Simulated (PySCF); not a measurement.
**C₅H₁₄BNS (SMILES C[NH2+][BH2-][C@H]1C[C@H](S)C1): density, localisation and related maps**

```xyz
22

C    -3.3178    0.1324    0.5936
N    -1.9529    0.5179    0.2502
B    -0.9693   -0.7179   -0.2054
C     0.4424    0.0133   -0.5384
C     1.2301    0.6491    0.6326
C     2.5051   -0.0306    0.1296
S     3.6239    1.1627   -0.6978
C     1.6703   -0.8744   -0.8355
H    -3.9200    0.9863    0.9109
H    -3.2852   -0.6031    1.3941
H    -3.7805   -0.3338   -0.2735
H    -1.4921    0.9574    1.0422
H    -1.9521    1.1808   -0.5200
H    -0.9078   -1.4514    0.7324
H    -1.4741   -1.2138   -1.1630
H     0.3378    0.7511   -1.3414
H     1.2698    1.7387    0.6694
H     0.9336    0.2680    1.6105
H     3.1035   -0.5643    0.8703
H     4.3675    0.2465   -1.3134
H     1.5441   -1.8960   -0.4805
H     2.0133   -0.8995   -1.8685
```

Geometry: GFN2-xTB.

Computed with PBE0/pcSseg-1, SCF density, gas phase, non-relativistic in PySCF.

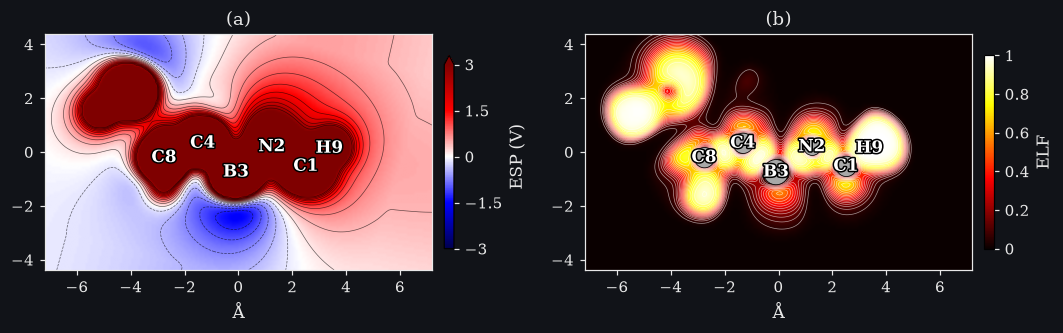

Figure 1. (a) molecular electrostatic potential; (b) ELF on the plane of atoms N2, B3 and C4. Grey discs cover the atomic cores in the ELF map.

### Read the bonding off the picture.

The section cuts through C, N, B and H sites.
C–N (1.46 Å): the ELF peaks at about 0.95 between the atoms, as expected for a shared electron pair.
C–C (1.54 Å): the ELF peaks at about 0.95 between the atoms: localised, covalent bonding.
C–B (1.62 Å): the ELF peaks at about 1 between the atoms: localised, covalent bonding.
B–N (1.64 Å): the ELF peaks at about 0.95 between the atoms (a polar covalent bond).
C–H (1.09 Å): the ELF climbs to about 1 towards the hydrogen, as it does in any bond to H: an ordinary covalent bond to hydrogen.
The ELF also peaks beside S7, away from the bonds: lone-pair regions.
In this plane, outside the dense part of the molecule, the potential is most negative (−1.5 V) near H14, which lies off the plane.

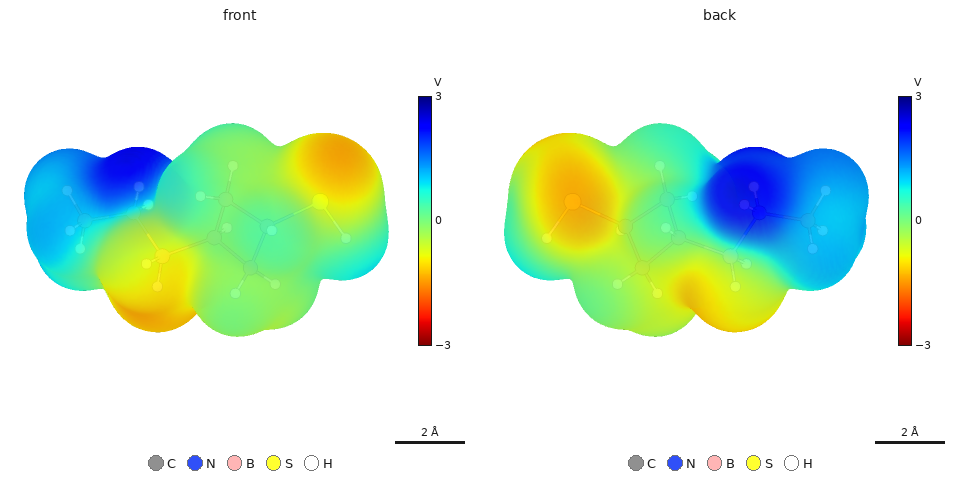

Figure 2. The electrostatic potential painted on the density surface at 0.002 e/bohr³, seen from the front and from behind; the colour scale runs from red (negative) to blue (positive).

### Which sites attract a positive test charge, and which a negative one?

A positive charge is drawn to the negative regions and a negative charge to the positive ones. The most negative region (about −1.4 V) lies over S7, the most positive (about +2.4 V) over H12 and H13.

### How polar is the molecule by this calculation?

Its dipole moment is 5.08 D.

The PBE0/pcSseg-1 NMR shielding run behind this (22 atoms in its input) took 41 s (wall time) on one thread of Arm Neoverse V2, with a peak memory of 0.91 GiB. The host was shared, so the time is rough.
